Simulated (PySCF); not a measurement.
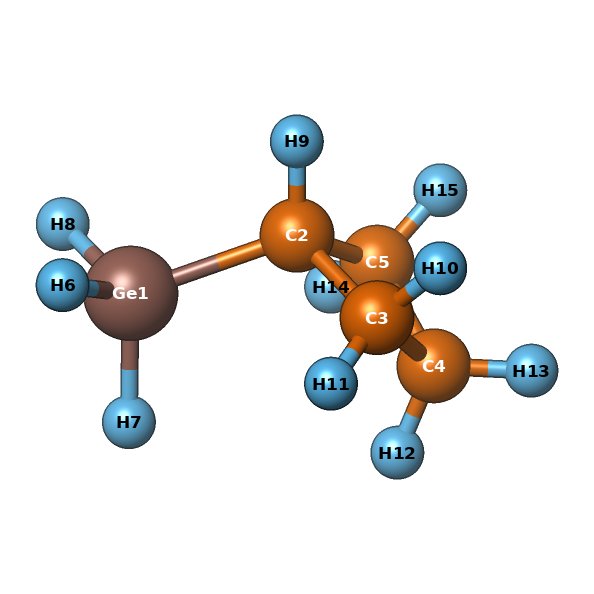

Computed geometry: GFN2-xTB optimisation. No frequency run is at hand to confirm it as a minimum. Electric field gradients from the ground-state density, B3LYP/pcJ-1 (pcSseg-1 on Ge) (PySCF 2.14.0), non-relativistic apart from any core potentials.

Give the largest field-gradient component, the quadrupole coupling constant and the asymmetry for 73Ge at Ge1 (Q = −196 mb).

```csv
atom,V_zz (a.u.),e²qQ/h (MHz),η
Ge1,0.095,−4.38,0.33
```

The geometry is semi-empirical. Around Ge such bond lengths and angles can be off by a tenth of an ångström or more and by several degrees, and values that hang on the shape move with them.

Run time: the PySCF run behind this (15 atoms in its input) needed 56 s (wall time) on one thread of Arm Neoverse V2, with a peak memory of 1 GiB. The host was shared with other jobs, which can slow a run.
